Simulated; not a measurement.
Single-point calculation, with input and output: BHO

The run: single-point calculation of BHO. Method and program: CCSD(T)/def2-TZVPP, RHF.

The geometry was optimised with r2SCAN/def2-SVP.

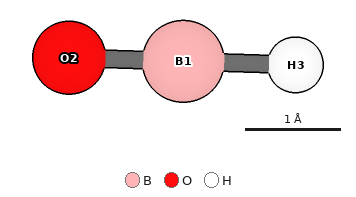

**Figure 1.** The structure as given in the input (ball-and-stick view, seen at a tilt; atoms are numbered from 1 in the order of the input). Bond lengths as drawn: B–H 1.18 Å and B–O 1.20 Å.

The input
```yaml
crystal:
  periodic: [false, false, false]
  atoms:
    - symbol: B
      position_ang: [0.366360, 0.179669, -0.062066]
    - symbol: O
      position_ang: [0.892414, -0.499936, 0.780337]
    - symbol: H
      position_ang: [-0.150674, 0.847668, -0.890071]
basis:
  gaussian: {orbitals: def2-TZVPP}
correlation: {method: ccsd_t, frozen_orbitals: {B: 1, H: 0, O: 1}}
scf: {omitted_lower_state_checks: [cluster_reference, increment]}
```

Hardware: 1 thread of Arm Neoverse V2, 24 GiB of memory available, shared host.

Command:
```bash
dft run in.yaml --threads 1 --pin off --max-ram 3480MiB --events-out events.jsonl --progress --plain --runs-dir runs
```

Log
```
Functional definition: HF
  name "HF"
  exchange = exact_x
  correlation = 0
these checks for a lower state are left out or cut short: cluster_reference, increment
477 factors; integrals over basis functions are off by at most 1.0e-3 eV
mean field evaluation 1: about -2723.0311 eV, gradient 4.3e1 eV
mean field evaluation 2: about -2723.0316 eV, gradient 4.3e1 eV
mean field evaluation 4: about -2726.7668 eV, gradient 2.3e0 eV
mean field evaluation 8: about -2726.7944 eV, gradient 1.3e-1 eV
mean field -2726.79453222 eV, -100.2078507712 hartree, gradient 2.9e-6 eV, S^2 0.000000; 0 other end points of the search recorded, 0 dependent functions left out
2 core orbitals not correlated: weight in the atoms' cores, before any rotation towards them, 1.000 or more for the frozen orbitals, at most 0.000 for the correlated occupied ones
reference -2726.79453222 eV, -100.2078507712 hartree; 5, 5 occupied and 69, 69 virtual orbitals, 477 factors
second order -8.96855287 eV of doubles, -0.00000000 eV of singles
cycle   1  -8.70434986 eV  change    2.6e-1 eV  update   9.4e-2
cycle   2  -8.99312400 eV  change   -2.9e-1 eV  update   3.2e-2
cycle   3  -9.08143683 eV  change   -8.8e-2 eV  update   1.6e-2
cycle   4  -9.06748664 eV  change    1.4e-2 eV  update   3.6e-3
cycle   5  -9.06802729 eV  change   -5.4e-4 eV  update   1.2e-3
cycle   6  -9.06828476 eV  change   -2.6e-4 eV  update   2.6e-4
cycle   7  -9.06816225 eV  change    1.2e-4 eV  update   8.5e-5
cycle   8  -9.06817183 eV  change   -9.6e-6 eV  update   3.2e-5
cycle   9  -9.06817326 eV  change   -1.4e-6 eV  update   8.8e-6
perturbative correction -0.39339541 eV, -0.0144570146 hartree
Total energy: -2736.25610089 eV, -100.5555570066 hartree
Checks for a lower state left out: cluster_reference, increment
```

Results in brief

```tsv
quantity	value
outcome	converged
total energy	−100.555557 hartree
SCF energy	−100.207851 hartree
MP2 energy	−100.537439 hartree
CCSD energy	−100.541100 hartree
correlation energy	−0.347706 hartree
(T) correction	−0.014457 hartree
basis functions	76
T1 diagnostic	0.020
SCF solution under orbital rotations	stable
wall time	0.64 s
peak memory	0.15 GiB
```
